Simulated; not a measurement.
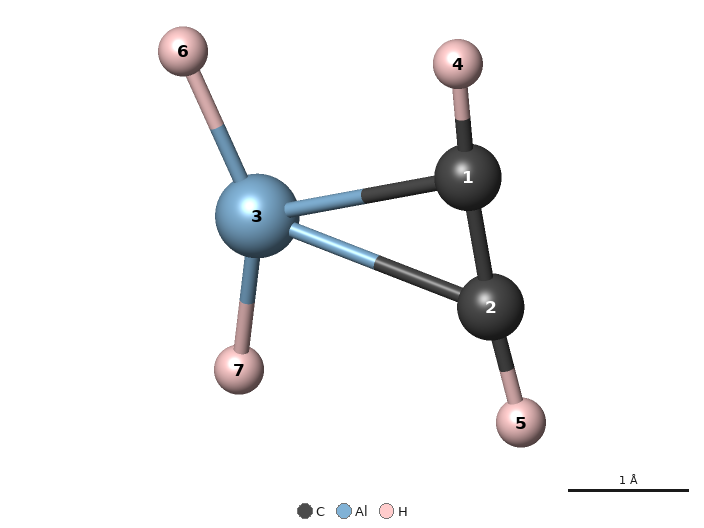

State: charge +1, singlet. The geometry was computed by an optimisation with PBE0-D4/def2-TZVP. No frequency run is at hand to confirm it as a minimum.

List the bonds and their lengths.

```tsv
bond	length (Å)
C1–C2	1.212
C1–Al3	2.287
C1–H4	1.075
C2–Al3	2.287
C2–H5	1.075
Al3–H6	1.557
Al3–H7	1.557
```

Timing: the PBE0-D4/def2-TZVP run behind this (7 atoms in its input) took 13 s of wall time on 2 threads of Arm Neoverse V1. The host was shared, and the program was a development build.
